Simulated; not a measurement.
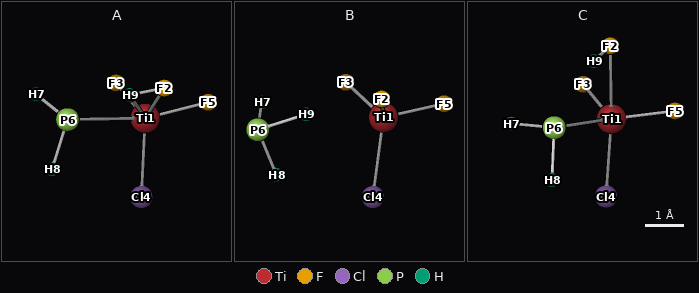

3 geometries from a converged minimum-energy path of TiPH₃ClF₃, made up at the start of TiClF$_{3}$ and PH$_{3}$, shuffled. A ball-and-stick model, seen at a tilt.

Method: RKS PBE/def2-SVP. Set-up: 5 movable images; climbing image; force threshold 0.05 eV/Å; iteration limit 60; starting path through a guess of the saddle point.

> Which frame is the transition state?

A. In order along the path, whose images run from 0 to 6: B (image 1, +10.9 kJ/mol), A (image 3, +163.3 kJ/mol), C (image 5, +139.4 kJ/mol). Breaking: P6–H9 (1.44 → 1.90 at the top → 2.10 Å). Forming: F2–H9 (2.74 → 1.01 at the top → 0.97 Å), Ti1–P6 (4.22 → 2.68 at the top → 2.55 Å).

Limits of the set-up: the start holds two separate molecules, 2.7 Å apart at their closest, whose relative position is a soft coordinate and is computed without a dispersion correction.

Wall times: PBE/def2-SVP vibrational analysis, 38 s; PBE/def2-SVP path search (9 atoms), 1.7 min. They ran on 4 threads of Intel Xeon Platinum 8488C (Sapphire Rapids). This isn't a like-for-like benchmark. The hosts were shared, so the times are rough. The program was a development build.
